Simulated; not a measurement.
# La on Pd(111): change of the work function, part 3 of 4

How does La on the fcc site change the work function of Pd(111) as the layer fills?

Plane-wave DFT, PBE, built-in PAW.

So far, work function, upper face (eV): step 2 (the clean slab) 5.27; step 3 (37 atoms, coverage 0.111 ML, cell 3x3) 2.72.

### 4. Adsorbate added, k-mesh 6×6×1, coverage 0.25 ML

System of this step: La/Pd(111). The cell holds 17 atoms: 16 Pd and 1 La. Its edges and angles: a = 5.501 Å, b = 5.501 Å, c = 28.034 Å, α = 90.0°, β = 90.0°, γ = 60.0°. Vacuum lies along c.

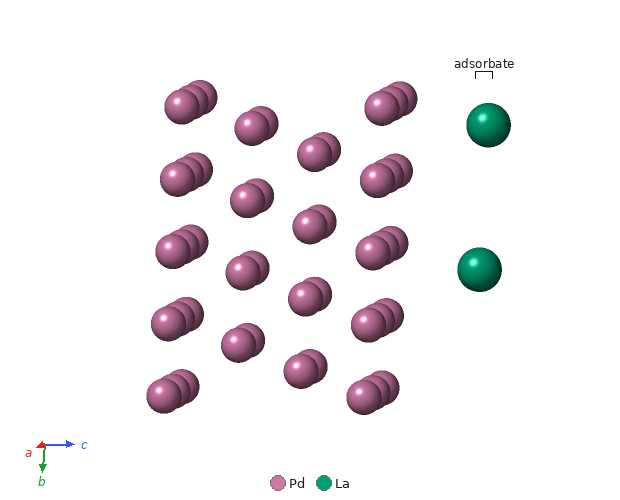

The cell of this step (palladium pink, lanthanum teal). 1×2×1 cells are drawn. Some periodic images of atoms are drawn too.

Another coverage, to see how the dipoles act on each other as their distance changes.

Contents of input.yaml:

```yaml
crystal:
  lattice:
    - [5.5012907577, 0.0, 0.0]
    - [2.7506453788, 4.7642575497, 0.0]
    - [0.0, 0.0, 28.034020596]
  atoms:
    - { symbol: Pd, position: [0.0, 0.0, 0.3210385028] }
    - { symbol: Pd, position: [0.1666666667, 0.1666666667, 0.4011516118] }
    - { symbol: Pd, position: [0.3333333333, 0.3333333333, 0.4829804822] }
    - { symbol: Pd, position: [0.0, 0.0, 0.565156906] }
    - { symbol: Pd, position: [0.0, 0.5, 0.3210385028] }
    - { symbol: Pd, position: [0.1666666667, 0.6666666667, 0.4011516118] }
    - { symbol: Pd, position: [0.3333333333, 0.8333333333, 0.4829804822] }
    - { symbol: Pd, position: [0.0, 0.5, 0.565156906] }
    - { symbol: Pd, position: [0.5, 0.0, 0.3210385028] }
    - { symbol: Pd, position: [0.6666666667, 0.1666666667, 0.4011516118] }
    - { symbol: Pd, position: [0.8333333333, 0.3333333333, 0.4829804822] }
    - { symbol: Pd, position: [0.5, 0.0, 0.565156906] }
    - { symbol: Pd, position: [0.5, 0.5, 0.3210385028] }
    - { symbol: Pd, position: [0.6666666667, 0.6666666667, 0.4011516118] }
    - { symbol: Pd, position: [0.8333333333, 0.8333333333, 0.4829804822] }
    - { symbol: Pd, position: [0.5, 0.5, 0.565156906] }
    - { symbol: La, position: [0.1666666667, 0.1666666667, 0.6789614972] }
kpoints:
  mp_grid: { grid: [6, 6, 1] }
hamiltonian:
  xc: pbe
scf:
  occupations: { method: fermi_dirac, width: 0.1 }
  convergence: { dr2_threshold: 1.0e-08 }
efield:
  axis: 3
  dipole_correction: true
  ramp_position: 0.97
  ramp_width: 0.06
relax:
  f_tol: 0.02
  max_steps: 60
  constraints: [{ sites: [0, 1, 4, 5, 8, 9, 12, 13] }]
output:
  dos: { projected: true, e_range: [-8, 4] }
  write_potential: true
  write_density: true
  volumetric_format: npy
  elf: true
```

The run is started by

```sh
$ dft run input.yaml --threads 4 --pin off --max-ram 16384MiB --backend cpu --events-out ev --progress --plain --runs-dir out
```

Numbers of over 12 decimals in the logs are rounded to 6 here.

What it wrote:

```text
La: projections on atomic orbitals take those of the free atom [Kr 4d10] 4f0 5s2 5p6 5d1 6s2, of charge +0.00 (hamiltonian.pseudopotentials.projection_atoms); the dataset's partial waves leave at most 1.9e-5 of an orbital's norm unspanned inside its sphere
[...]
Crystal: 17 atoms, lattice volume = 734.760 Å³
Basis set: ecut = 420 eV, 14379 PW (Γ), exchange–correlation on 80×80×384 points (8 copies of the dense FFT grid, shifted against one another)
Bands: 180, of which v1, the nominal top of the filled ones, is band 150 counted from 1 (149 counted from 0)
Symmetry: 6 space group operations
[...]
k-points: 7 of 36 (time reversal used)
[...]
SCF iter   1: F=—  HF=-117813.187374 eV  |F-HF|=—  |Δ(HF+E_count)|=         —  Δρ=1.34e-1  dr2=7.21e2  ethr=1.77e-3  p=0.401 e·Å  D=9.88e-2 V/Å  ΔV_dip=-2.77 eV  dr2_dipole=2.43e2  V_vac-E_F(+/−)=2.29/5.06 eV  ⟨swp⟩=7.0  Hψ=4822  notcnv=0  defer=12
[...]
SCF iter  19: F=-117811.566240 eV  HF=-117811.566240 eV  |F-HF|=1.75e-10  |Δ(HF+E_count)|=   1.66e-8  Δρ=3.45e-7  dr2=1.56e-9  ethr=3.34e-12  p=0.345 e·Å  D=8.50e-2 V/Å  ΔV_dip=-2.38 eV  dr2_dipole=4.54e-11  V_vac-E_F(+/−)=2.85/5.23 eV  ⟨swp⟩=13.9  Hψ=8101  notcnv=0
SCF 1 converged in 19 iterations: F = -117811.566240 eV  dr2 = 1.56e-9
[...]
relax step   1: F+E_penalty+E_count = -117811.56624020 eV  Δ(F+E_penalty+E_count) = +0.000e0 eV  max|allowed force component| = 2.599e0 eV/Å  Δτ_max = 0.0000 Å  (19 SCF iters, accepted)
[...]
SCF iter  12: F=-117812.233287 eV  HF=-117812.233287 eV  |F-HF|=1.19e-8  |Δ(HF+E_count)|=   3.98e-8  Δρ=6.10e-7  dr2=5.90e-9  ethr=3.34e-12  p=0.352 e·Å  D=8.68e-2 V/Å  ΔV_dip=-2.43 eV  dr2_dipole=1.34e-9  V_vac-E_F(+/−)=2.79/5.23 eV  ⟨swp⟩=11.3  Hψ=9162  notcnv=0
SCF 2 converged in 12 iterations: F = -117812.233287 eV  dr2 = 5.90e-9
[...]
relax step   2: F+E_penalty+E_count = -117812.23328669 eV  Δ(F+E_penalty+E_count) = -6.670e-1 eV  max|allowed force component| = 2.945e0 eV/Å  Δτ_max = 0.1980 Å  (12 SCF iters, accepted)
SCF iter   1: F=—  HF=-117812.968215 eV  |F-HF|=—  |Δ(HF+E_count)|=         —  Δρ=3.51e-3  dr2=2.62e-1  ethr=1.12e-3  p=0.352 e·Å  D=8.68e-2 V/Å  ΔV_dip=-2.43 eV  dr2_dipole=3.86e-2  V_vac-E_F(+/−)=2.80/5.23 eV  ⟨swp⟩=5.1  Hψ=3252  notcnv=0  defer=24
[...]
SCF iter  12: F=-117812.952139 eV  HF=-117812.952139 eV  |F-HF|=1.15e-8  |Δ(HF+E_count)|=   4.23e-8  Δρ=6.26e-7  dr2=7.43e-9  ethr=3.34e-12  p=0.366 e·Å  D=9.01e-2 V/Å  ΔV_dip=-2.52 eV  dr2_dipole=5.85e-10  V_vac-E_F(+/−)=2.70/5.22 eV  ⟨swp⟩=13.1  Hψ=8660  notcnv=0
SCF 3 converged in 12 iterations: F = -117812.952139 eV  dr2 = 7.43e-9
relax step   3: F+E_penalty+E_count = -117812.95213897 eV  Δ(F+E_penalty+E_count) = -7.189e-1 eV  max|allowed force component| = 3.128e0 eV/Å  Δτ_max = 0.1949 Å  (12 SCF iters, accepted)
[...]
relax step   4: F+E_penalty+E_count = -117813.62073152 eV  Δ(F+E_penalty+E_count) = -6.686e-1 eV  max|allowed force component| = 2.930e0 eV/Å  Δτ_max = 0.1949 Å  (12 SCF iters, accepted)
[...]
relax step   5: F+E_penalty+E_count = -117814.18179766 eV  Δ(F+E_penalty+E_count) = -5.611e-1 eV  max|allowed force component| = 1.915e0 eV/Å  Δτ_max = 0.1981 Å  (12 SCF iters, accepted)
[...]
relax step   6: F+E_penalty+E_count = -117814.42694242 eV  Δ(F+E_penalty+E_count) = -2.451e-1 eV  max|allowed force component| = 2.624e-1 eV/Å  Δτ_max = 0.1949 Å  (12 SCF iters, accepted)
[...]
relax step   7: F+E_penalty+E_count = -117814.47182011 eV  Δ(F+E_penalty+E_count) = -4.488e-2 eV  max|allowed force component| = 1.883e-1 eV/Å  Δτ_max = 0.1335 Å  (13 SCF iters, accepted)
[...]
relax step   8: F+E_penalty+E_count = -117814.48054656 eV  Δ(F+E_penalty+E_count) = -8.726e-3 eV  max|allowed force component| = 6.337e-2 eV/Å  Δτ_max = 0.0660 Å  (11 SCF iters, accepted)
SCF iter   1: F=—  HF=-117814.483877 eV  |F-HF|=—  |Δ(HF+E_count)|=         —  Δρ=1.35e-3  dr2=1.35e-2  ethr=4.17e-5  p=0.433 e·Å  D=1.07e-1 V/Å  ΔV_dip=-2.99 eV  dr2_dipole=1.21e-3  V_vac-E_F(+/−)=2.24/5.23 eV  ⟨swp⟩=3.0  Hψ=2783  notcnv=0  defer=31
[...]
SCF iter  11: F=-117814.481772 eV  HF=-117814.481772 eV  |F-HF|=5.02e-9  |Δ(HF+E_count)|=   2.06e-8  Δρ=4.11e-7  dr2=2.46e-9  ethr=3.34e-12  p=0.433 e·Å  D=1.07e-1 V/Å  ΔV_dip=-2.99 eV  dr2_dipole=1.77e-10  V_vac-E_F(+/−)=2.24/5.23 eV  ⟨swp⟩=8.1  Hψ=7059  notcnv=0
SCF 9 converged in 11 iterations: F = -117814.481772 eV  dr2 = 2.46e-9
relax step   9: F+E_penalty+E_count = -117814.48177194 eV  Δ(F+E_penalty+E_count) = -1.225e-3 eV  max|allowed force component| = 1.873e-2 eV/Å  Δτ_max = 0.0481 Å  (11 SCF iters, accepted)
[...]
SCF converged after 11 iterations
Free energy (F): -117814.481772 eV
[...]
Internal energy: -117813.596602 eV  (E = F + TS)
E sigma→0 (E₀):  -117814.039187 eV
Entropy (-TS):   -0.885170 eV (-52.069 meV/atom)
Fermi energy:    4.670359 eV
Dipole field:    D = 0.106688 V/Å  (p = 0.433210 e·Å, saw-weighted, corrected)
Work function:   Φ+ = 2.2380 eV   Φ− = 5.2289 eV
[...]
--- Forces (eV/Å), atoms counted from 1 ---
  atom   1  Pd     0.01374175     0.00793380    -0.31320789
  atom   2  Pd     0.00000000     0.00000000     0.44658870
  atom   3  Pd    -0.01341424    -0.00774471    -0.00249070
  atom   4  Pd    -0.01622182    -0.00936567    -0.00370188
  atom   5  Pd     0.00000000    -0.01586761    -0.31320789
  atom   6  Pd     0.05107647    -0.02948901     0.27109612
  atom   7  Pd    -0.00000000     0.01548943    -0.00249070
  atom   8  Pd    -0.00000000     0.01873134    -0.00370188
  atom   9  Pd    -0.01374175     0.00793380    -0.31320789
  atom  10  Pd    -0.00000000     0.05897802     0.27109612
  atom  11  Pd     0.01341424    -0.00774471    -0.00249070
  atom  12  Pd     0.01622182    -0.00936567    -0.00370188
  atom  13  Pd    -0.00000000     0.00000000    -0.29992112
  atom  14  Pd    -0.05107647    -0.02948901     0.27109612
  atom  15  Pd     0.00000000    -0.00000000    -0.00497313
  atom  16  Pd    -0.00000000     0.00000000    -0.00980520
  atom  17  La    -0.00000000     0.00000000     0.01302299
  max |Σ_I F_I| component: 8.10e-7 eV/Å
--- Band table (eV; the first three rows and the last of 7) ---
  k-point 0: bands = [... 146 lower, 4.8779, 4.8779, 4.8880, 5.0098, 5.0098, 5.0150, 5.2988, 5.6309, ... 26 higher]
  k-point 1: bands = [... 146 lower, 4.6180, 4.7064, 4.7151, 4.8024, 4.8096, 4.8169, 5.0877, 5.5993, ... 26 higher]
  k-point 2: bands = [... 146 lower, 4.4377, 4.5224, 4.5320, 4.5458, 4.5884, 4.7767, 4.7979, 5.3287, ... 26 higher]
  k-point 6: bands = [... 146 lower, 4.3820, 4.3889, 4.3983, 4.4153, 4.4491, 4.4965, 4.5062, 4.5207, ... 26 higher]
--- Relaxed structure (9 steps of the walk, 9 accepted, 0 SCFs on fresh bases) ---
  F+E_penalty+E_count = -117814.48177194 eV   max|allowed force component| = 1.873e-2 eV/Å
  atoms:
[...]
- { symbol: Pd, position: [0.166667, 0.166667, 0.4011516118] }
    - { symbol: Pd, position: [0.334422, 0.334422, 0.484213] }
    - { symbol: Pd, position: [-0.00335278, -0.00335278, 0.566964] }
    - { symbol: Pd, position: [0.0, 0.500000, 0.3210385028] }
    - { symbol: Pd, position: [0.166667, 0.666667, 0.4011516118] }
    - { symbol: Pd, position: [0.334422, 0.831157, 0.484213] }
    - { symbol: Pd, position: [-0.00335278, 0.506706, 0.566964] }
    - { symbol: Pd, position: [0.500000, -1.7959490104895715e-17, 0.3210385028] }
    - { symbol: Pd, position: [0.666667, 0.166667, 0.4011516118] }
    - { symbol: Pd, position: [0.831157, 0.334422, 0.484213] }
    - { symbol: Pd, position: [0.506706, -0.00335278, 0.566964] }
    - { symbol: Pd, position: [0.500000, 0.500000, 0.3210385028] }
    - { symbol: Pd, position: [0.666667, 0.666667, 0.4011516118] }
    - { symbol: Pd, position: [0.833333, 0.833333, 0.482185] }
    - { symbol: Pd, position: [0.500000, 0.500000, 0.573160] }
    - { symbol: La, position: [0.166667, 0.166667, 0.639454] }
```

Wall time 5.2 min (4 threads of Arm Neoverse V1, shared host); peak memory 3.1 GiB; 20 min of CPU time.

Relaxation path:

```tsv
step	energy less that of the first step (eV)	largest force component (eV/Å)
1	0.0000	2.5987
2	-0.6670	2.9452
3	-1.3859	3.1276
4	-2.0545	2.9297
5	-2.6156	1.9154
6	-2.8607	0.2624
7	-2.9056	0.1883
8	-2.9143	0.0634
9	-2.9155	0.0187
```

The run keeps the 6 symmetry operations that it works with, so distortions that break them were not tested.

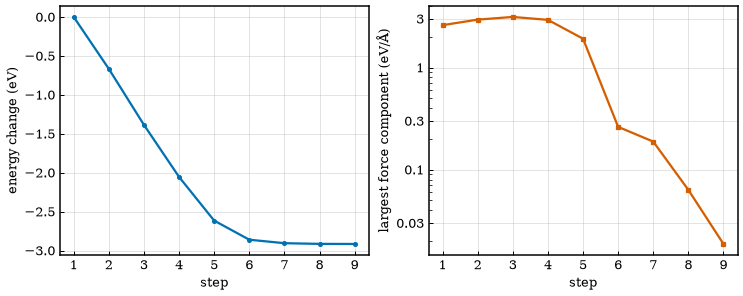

Energy and largest force along the relaxation.

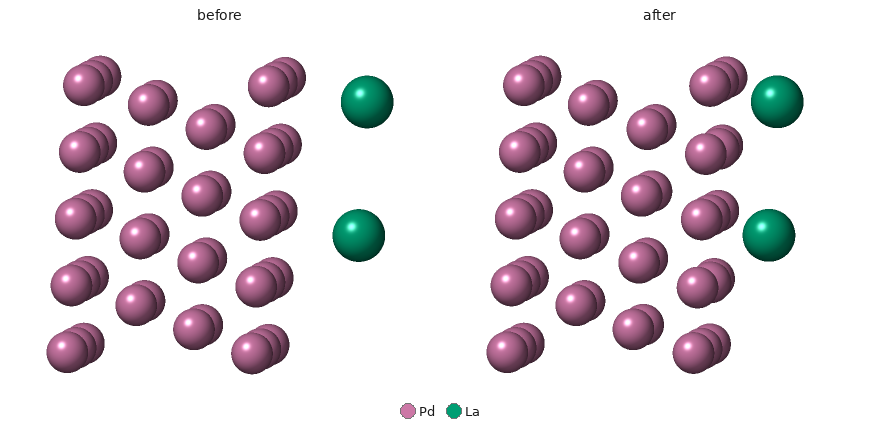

Before and after, at one scale.

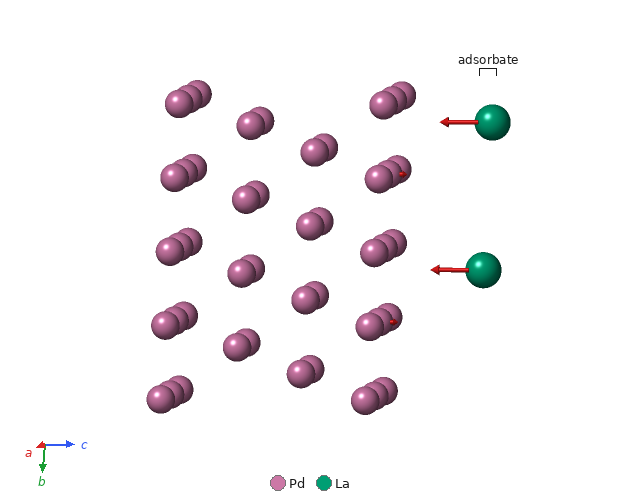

Displacements in the relaxation, exaggerated; the longest in the cell stands for 1.11 Å. 1×2×1 cells are drawn. Some periodic images of atoms are drawn too.

The atoms that moved most (Å):

```tsv
atom	dx	dy	dz	length
La17	0.000	0.000	-1.108	1.108
Pd16	0.000	0.000	0.224	0.224
Pd8	0.000	0.032	0.051	0.060
Pd4	-0.028	-0.016	0.051	0.060
Pd12	0.028	-0.016	0.051	0.060
Pd11	-0.009	0.005	0.035	0.036
Pd7	0.000	-0.010	0.035	0.036
Pd3	0.009	0.005	0.035	0.036
```

Final coordinates:

```
Pd La
1.0
     5.50129    0.00000    0.00000
     2.75065    4.76426    0.00000
     0.00000    0.00000   28.03402
Pd La
16 1
Direct
  0.00000 0.00000 0.32104
  0.16667 0.16667 0.40115
  0.33442 0.33442 0.48421
  0.99665 0.99665 0.56696
  0.00000 0.50000 0.32104
  0.16667 0.66667 0.40115
  0.33442 0.83116 0.48421
  0.99665 0.50671 0.56696
  0.50000 0.00000 0.32104
  0.66667 0.16667 0.40115
  0.83116 0.33442 0.48421
  0.50671 0.99665 0.56696
  0.50000 0.50000 0.32104
  0.66667 0.66667 0.40115
  0.83333 0.83333 0.48218
  0.50000 0.50000 0.57316
  0.16667 0.16667 0.63945
```

Numbers from this step:

```
energy at zero smearing        : -117814.0392 eV
work function, upper face      : 2.238 eV
work function, lower face      : 5.229 eV
dipole along the normal        : 0.4332 e·Å
step between the vacuum levels : -2.991 eV
```

Running mean over 2.246 Å of the planar mean; the ramp of the sawtooth is left out. The electron's electrostatic potential energy less the Fermi level by z:

```tsv
z (Å)	electron's electrostatic potential energy less the Fermi level (eV)
4	5.23
6	5.17
8	-3.12
10	-8.48
12	-8.07
14	-8.16
16	-8.93
18	-2.51
20	1.50
22	2.21
24	2.24
```

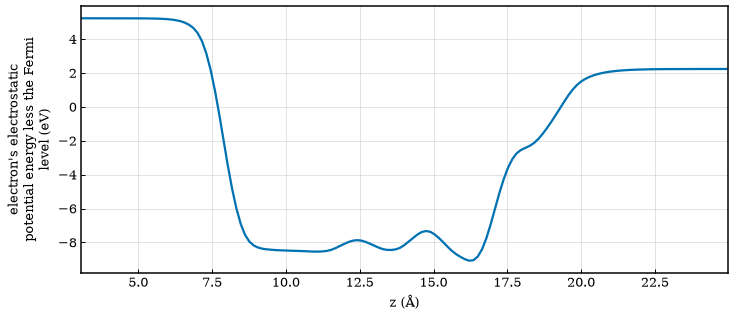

Electron's electrostatic potential energy less the Fermi level against z.

(Continued in part 4 of 4.)

[Logs are printed without paths, hosts, clocks, repeated set-up lines and the standing remarks that a program may print on its own settings, such as how far it seeks lower states.]

[Hosts, paths, dates, database ids (printed as entryN), source tags and the programs' standing remarks are cut or masked in the printed files.]

[Maps of the electrostatic potential energy from the program leave out the sawtooth potential of an applied field or a dipole correction, so their vacuum need not be flat; planar profiles and work functions include it.]
